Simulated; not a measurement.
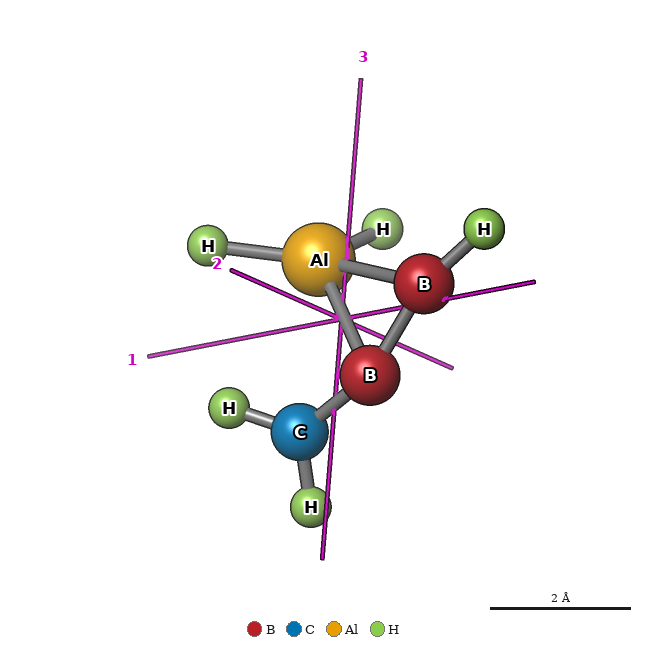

The three principal axes of inertia are drawn and numbered. Distant atoms are faded towards the background colour. The computed structure is the end point of a PBE-D4/def2-SVP optimisation. No frequency run is at hand to confirm it as a minimum. Masses are those of the most abundant isotopes; constants are for the rigid equilibrium geometry.

### Which line is the a axis (least moment of inertia), which b and which c?

a is line 3, b is line 1, c is line 2; the moments are 61.5, 84.8, 139 u Å².

### Classify the rotor and give the rotational constants (MHz).

An asymmetric top (C1): A = 8218, B = 5957, C = 3638 MHz. Ray's parameter κ is 0.01, midway between the limits.

Cost: the run behind this (9 atoms in its input) took 61 s (wall time) on 2 threads of Intel Xeon Platinum 8259CL. The host was shared, and the program was a development build.
